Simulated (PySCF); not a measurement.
```xyz
25

C     2.6092   -1.4441   -1.2800
C     1.7746   -0.4281   -1.3873
C     1.4717    0.5387   -0.2881
N     0.0319    0.7118   -0.1394
C    -0.3089    1.7562    0.8173
C    -1.8048    2.0335    0.8059
N    -0.6712   -0.4854    0.0862
C    -0.2888   -1.2985    1.2175
Si   -1.5471   -1.1277   -1.2484
H     2.8071   -2.1098   -2.1024
H     3.1441   -1.6480   -0.3655
H     1.2430   -0.2365   -2.3086
H     1.9616    0.2222    0.6489
H     1.8766    1.5201   -0.5626
H     0.0185    1.5125    1.8433
H     0.2315    2.6542    0.5050
H    -2.0335    2.8641    1.4690
H    -2.3559    1.1562    1.1316
H    -2.1237    2.2827   -0.2018
H    -1.0883   -2.0120    1.4048
H     0.6362   -1.8591    1.0368
H    -0.1571   -0.6852    2.1111
H    -1.8468    0.0229   -2.0892
H    -0.8444   -2.1661   -2.0227
H    -2.7462   -1.7502   -0.6741
```

Geometry: GFN2-xTB.

Computed with PBE0/pcSseg-1, SCF density, gas phase, non-relativistic (PySCF).

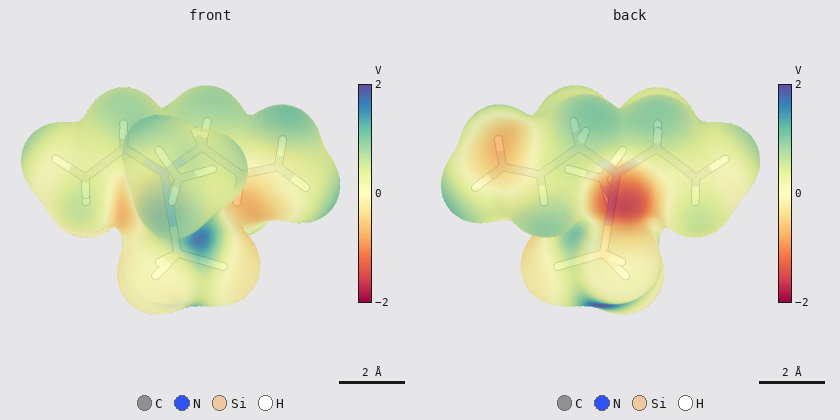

C6H16N2Si (SMILES C=CCN(CC)N(C)[SiH3]). The molecular electrostatic potential painted on the density surface at 0.004 e/bohr³, seen from the front and from behind; red is negative and blue positive.

### Describe the electrostatic potential map.

The most negative region (about −1.5 V) lies over N4, the most positive (about +1.7 V) over Si9. N4 is a likely acceptor of a hydrogen bond.

### What dipole moment does the calculation give?

Its dipole moment is 1.36 D.

Cost: the PBE0/pcSseg-1 NMR shielding run behind this (25 atoms in its input) took 3.8 min of wall time on one thread (processor not recorded).
